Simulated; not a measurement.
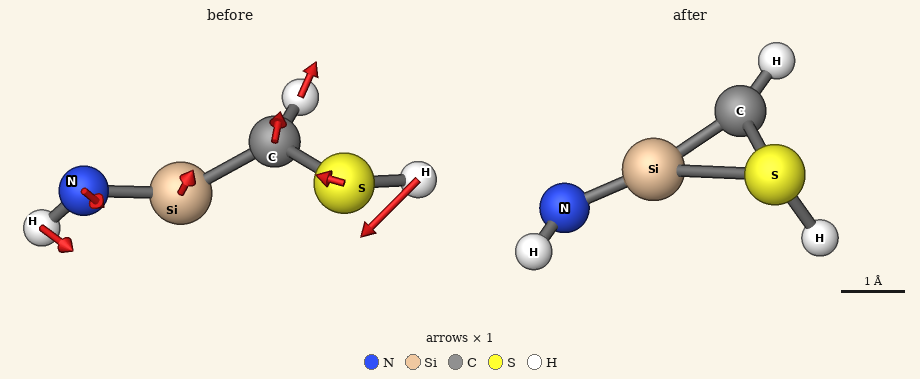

The structure of CH3NSSi before (left) and after (right) a relaxation, at one scale. The red arrows give the displacements, at their true length.

Style: ball-and-stick. Shown from a free direction.



Level of theory: RKS PBE0-D4/def2-TZVP. Set-up: force threshold 0.005 eV/Å; at most 200 steps.

**Summarise the run.**

The largest move after the best rigid fit is that of an H atom, 1.32 Å. By element the largest moves are H 1.32 Å, N 0.62 Å, C 0.60 Å, Si 0.55 Å, S 0.51 Å. Among the contacts that change: S–Si 3.128 → 2.304 Å, C–Si 1.804 → 1.679 Å, N–Si 1.634 → 1.573 Å, C–S 1.732 → 1.788 Å. Bond angles that change, for instance: Si–C–S 124.4° → 83.2°, Si–C–H 113.4° → 152.8°, N–Si–C 133.0° → 162.7°. Among other motions, torsion angles change about C–S by about 45°. The energy falls by 19.4 kJ/mol in 30 accepted moves (32 points after the start). Largest force component: 1.1 eV/Å at the start, 0.0018 eV/Å at the end. The line search rejected the trial steps at points 3, 19 of the run, counted from 0.

The PBE0-D4/def2-TZVP run behind this (7 atoms in its input) took 2 min of wall time on 2 threads of Arm Neoverse V1. The command was `dft run in.yaml --threads 2 --pin off --events-out ev --progress --plain --max-ram 4352MiB`. The host was shared with other jobs. The program was a development build.
